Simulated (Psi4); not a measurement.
# Single-point calculation, with input and output: CH2BN

System: CH2BN (BH2(CN)).
Method: MP2-F12/6-31G*, RHF (Psi4 1.11).

The geometry comes from this level: GFN2-xTB.

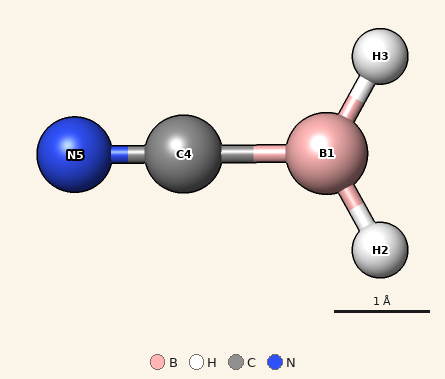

*The input geometry (ball-and-stick view, seen on its broad side; atoms are numbered from 1 in the order of the input).*

Input file (ch2bn.py):
```python
import psi4

psi4.set_memory(1600000000)
psi4.set_num_threads(1)
psi4.core.set_output_file('output.dat', False)

mol = psi4.geometry("""
B      0.303740     0.527560     0.008500
H      1.468860     0.505990     0.058320
H     -0.298270     1.526000    -0.026970
C     -0.450670    -0.781610    -0.012050
N     -1.023660    -1.777940    -0.027800
symmetry c1
""")

psi4.set_options({
    'basis': '6-31G*',
    'puream': True,
    'scf_type': 'df',
    'num_frozen_docc': 3,
    'restricted_docc': [9],
    'active': [2],
    'mcscf_type': 'df',
    'mcscf_maxiter': 80,
    'mcscf_r_convergence': 0.0001,
    'mcscf_e_convergence': 1e-06,
    'nat_orbs': True,
})

e_tot = psi4.energy('mp2-f12')
print(f'mp2-f12 energy: {e_tot:.10f} Eh')
for k, v in sorted(psi4.core.scalar_variables().items()):
    print(f'{k:45s} {v:18.10f}')
```

Hardware: 1 thread of AMD EPYC (Zen 5), 16 GiB of memory available, shared host.

Launched with:
```bash
python ch2bn.py
```

What the program printed:
```
=> Loading Basis Set <=

    Name: 6-31G*
    Role: ORBITAL
    Keyword: BASIS

         ---------------------------------------------------------
                                   SCF
                              RHF Reference
                        1 Threads,   1525 MiB Core
         ---------------------------------------------------------

  ==> Geometry <==

    Molecular point group: c1
    Full point group: C1

    Geometry (in Angstrom), charge = 0, multiplicity = 1:

       Center              X                  Y                   Z               Mass
    ------------   -----------------  -----------------  -----------------  -----------------
         B            0.693683090736     1.204509009701     0.018972244000    11.009305360000
         H            1.858803090736     1.182939009701     0.068792244000     1.007825032230
         H            0.091673090736     2.202949009701    -0.016497756000     1.007825032230
         C           -0.060726909264    -0.104660990299    -0.001577756000    12.000000000000
         N           -0.633716909264    -1.100990990299    -0.017327756000    14.003074004430

  Running in c1 symmetry.

  Rotational constants: A =      8.02155  B =      0.32577  C =      0.31305 [cm^-1]
  Rotational constants: A = 240480.15228  B =   9766.23765  C =   9385.09589 [MHz]
  Nuclear repulsion =   46.535006320143779

  Charge       = 0
  Multiplicity = 1
  Electrons    = 20
  Nalpha       = 10
  Nbeta        = 10

  ==> Algorithm <==

  SCF Algorithm Type is DF.
  DIIS enabled.
  MOM disabled.
  Fractional occupation disabled.
  Guess Type is SAD.
  Energy threshold   = 1.00e-08
  Density threshold  = 1.00e-08
  Integral threshold = 1.00e-12

  ==> Primary Basis <==

  Basis Set: 6-31G*
    Blend: 6-31G*
    Number of shells: 22
    Number of basis functions: 46
    Number of Cartesian functions: 49
    Spherical Harmonics?: true
    Max angular momentum: 2

   => Loading Basis Set <=

    Name: (6-31G* AUX)
    Role: RIFIT
    Keyword: DF_BASIS_F12

  ==> Integral Setup <==

  DFHelper Memory: AOs need 0.004 GiB; user supplied 1.118 GiB.
  SCF_SUBTYPE=INCORE selected. In-core MEM_DF algorithm will be used.
  Using in-core AOs.

  ==> MemDFJK: Density-Fitted J/K Matrices <==

    J tasked:                   Yes
    K tasked:                   Yes
    wK tasked:                   No
    Memory [MiB]:              1144
    Algorithm:                 Core
    Schwarz Cutoff:           1E-12
    Mask sparsity (%):       0.0945
    Fitting Condition:        1E-10

   => Auxiliary Basis Set <=

  Basis Set: (6-31G* AUX)
    Blend: CC-PVDZ-RI
    Number of shells: 66
    Number of basis functions: 196
    Number of Cartesian functions: 228
    Spherical Harmonics?: true
    Max angular momentum: 3

  Minimum eigenvalue in the overlap matrix is 3.9791331329E-03.
  Reciprocal condition number of the overlap matrix is 9.6919271957E-04.
    Using symmetric orthogonalization.

  ==> Pre-Iterations <==

  SCF Guess: Superposition of Atomic Densities via on-the-fly atomic UHF (no occupation information).

   -------------------------
    Irrep   Nso     Nmo
   -------------------------
     A         46      46
   -------------------------
    Total      46      46
   -------------------------

  ==> Iterations <==

                           Total Energy        Delta E     RMS |[F,P]|

   @DF-RHF iter SAD:  -116.94284427299402   -1.16943e+02   0.00000e+00
   @DF-RHF iter   1:  -118.09640000935633   -1.15356e+00   6.13698e-03 ADIIS/DIIS
   @DF-RHF iter   2:  -118.11663348338274   -2.02335e-02   5.44908e-03 ADIIS/DIIS
   @DF-RHF iter   3:  -118.14397898351226   -2.73455e-02   5.56878e-04 ADIIS/DIIS
   @DF-RHF iter   4:  -118.14469654343567   -7.17560e-04   1.74923e-04 ADIIS/DIIS
   @DF-RHF iter   5:  -118.14475571587050   -5.91724e-05   4.57607e-05 DIIS
   @DF-RHF iter   6:  -118.14476329109505   -7.57522e-06   2.07970e-05 DIIS
   @DF-RHF iter   7:  -118.14476585986310   -2.56877e-06   1.00958e-05 DIIS
   @DF-RHF iter   8:  -118.14476680216680   -9.42304e-07   2.39495e-06 DIIS
   @DF-RHF iter   9:  -118.14476682789916   -2.57324e-08   3.61858e-07 DIIS
   @DF-RHF iter  10:  -118.14476682820327   -3.04112e-10   7.94023e-08 DIIS
   @DF-RHF iter  11:  -118.14476682821629   -1.30171e-11   1.08869e-08 DIIS
   @DF-RHF iter  12:  -118.14476682821655   -2.55795e-13   1.86523e-09 DIIS
  Energy and wave function converged.

  ==> Post-Iterations <==

    Orbital Energies [Eh]
    ---------------------

    Doubly Occupied:

       1A    -15.604525     2A    -11.266251     3A     -7.655716
       4A     -1.233177     5A     -0.830295     6A     -0.628261
       7A     -0.570399     8A     -0.560638     9A     -0.489347
      10A     -0.470827

    Virtual:

      11A      0.030513    12A      0.183407    13A      0.275558
      14A      0.276585    15A      0.318074    16A      0.390672
      17A      0.432181    18A      0.574184    19A      0.590565
      20A      0.617512    21A      0.804174    22A      0.807750
      23A      0.876487    24A      0.897747    25A      1.073528
      26A      1.113665    27A      1.134666    28A      1.147857
      29A      1.151749    30A      1.423421    31A      1.425941
      32A      1.458402    33A      1.680287    34A      1.739077
      35A      1.796856    36A      1.806989    37A      1.921513
      38A      2.084224    39A      2.137244    40A      2.215934
      41A      2.280491    42A      2.305152    43A      3.039460
      44A      3.071081    45A      3.086474    46A      3.580010

    Final Occupation by Irrep:
              A
    DOCC [    10 ]
    NA   [    10 ]
    NB   [    10 ]

  @DF-RHF Final Energy:  -118.14476682821655

   => Energetics <=

    Nuclear Repulsion Energy =             46.5350063201437791
    One-Electron Energy =                -250.7406748634895166
    Two-Electron Energy =                  86.0609017151291766
    Total Energy =                       -118.1447668282165466

Computation Completed

Properties will be evaluated at   0.000000,   0.000000,   0.000000 [a0]

Properties computed using the SCF density matrix

 Multipole Moments:

 ------------------------------------------------------------------------------------
     Multipole            Electronic (a.u.)      Nuclear  (a.u.)        Total (a.u.)
 ------------------------------------------------------------------------------------

 L = 1.  Multiply by 2.5417464519 to convert [e a0] to [Debye]
 Dipole X            :         -0.5892994            1.1688179            0.5795185
 Dipole Y            :         -1.0218213            2.0286781            1.0068567
 Dipole Z            :         -0.0147700            0.0309818            0.0162118
 Magnitude           :                                                    1.1618369

 ------------------------------------------------------------------------------------

	total time  =          0 seconds =       0.00 minutes

  //>>>>>>>>>>>>>>>>>>>>>>>>>>>>>>>>>>>//
  //               DFMP2               //
  //<<<<<<<<<<<<<<<<<<<<<<<<<<<<<<<<<<<//

   => Loading Basis Set <=

    Name: (6-31G* AUX)
    Role: RIFIT
    Keyword: DF_BASIS_F12

	 --------------------------------------------------------
	                          DF-MP2
	      2nd-Order Density-Fitted Moller-Plesset Theory
	              RMP2 Wavefunction,   1 Threads

	 --------------------------------------------------------

   => Auxiliary Basis Set <=

  Basis Set: (6-31G* AUX)
    Blend: CC-PVDZ-RI
    Number of shells: 66
    Number of basis functions: 196
    Number of Cartesian functions: 228
    Spherical Harmonics?: true
    Max angular momentum: 3

	 --------------------------------------------------------
	                 NBF =    46, NAUX =   196
	 --------------------------------------------------------
	   CLASS    FOCC     OCC    AOCC    AVIR     VIR    FVIR
	   PAIRS       3      10       7      36      36       0
	 --------------------------------------------------------

	-----------------------------------------------------------
	 ==================> DF-MP2 Energies <====================
	-----------------------------------------------------------
	 Reference Energy          =    -118.1447668282165466 [Eh]
	 Singles Energy            =      -0.0000000000000000 [Eh]
	 Same-Spin Energy          =      -0.0844302619710975 [Eh]
	 Opposite-Spin Energy      =      -0.2583082397113188 [Eh]
	 Correlation Energy        =      -0.3427385016824163 [Eh]
	 Total Energy              =    -118.4875053298989656 [Eh]
	-----------------------------------------------------------
	 ================> DF-SCS-MP2 Energies <==================
	-----------------------------------------------------------
	 SCS Same-Spin Scale       =       0.3333333333333333 [-]
	 SCS Opposite-Spin Scale   =       1.2000000000000000 [-]
	 SCS Same-Spin Energy      =      -0.0281434206570325 [Eh]
	 SCS Opposite-Spin Energy  =      -0.3099698876535825 [Eh]
	 SCS Correlation Energy    =      -0.3381133083106150 [Eh]
	 SCS Total Energy          =    -118.4828801365271573 [Eh]
	-----------------------------------------------------------

	total time  =          1 seconds =       0.02 minutes

  //>>>>>>>>>>>>>>>>>>>>>>>>>>>>>>>>>>>//
  //              MP2-F12              //
  //<<<<<<<<<<<<<<<<<<<<<<<<<<<<<<<<<<<//
```

Standard output:
```
Traceback (most recent call last):
  [frames left out]
psi4.driver.p4util.exceptions.ValidationError:   No CABS_BASIS given!
```

What the run reported:

```csv
quantity,value
outcome,refused by the program
```

The program refused the input: “psi4.driver.p4util.exceptions.ValidationError: No CABS_BASIS given”
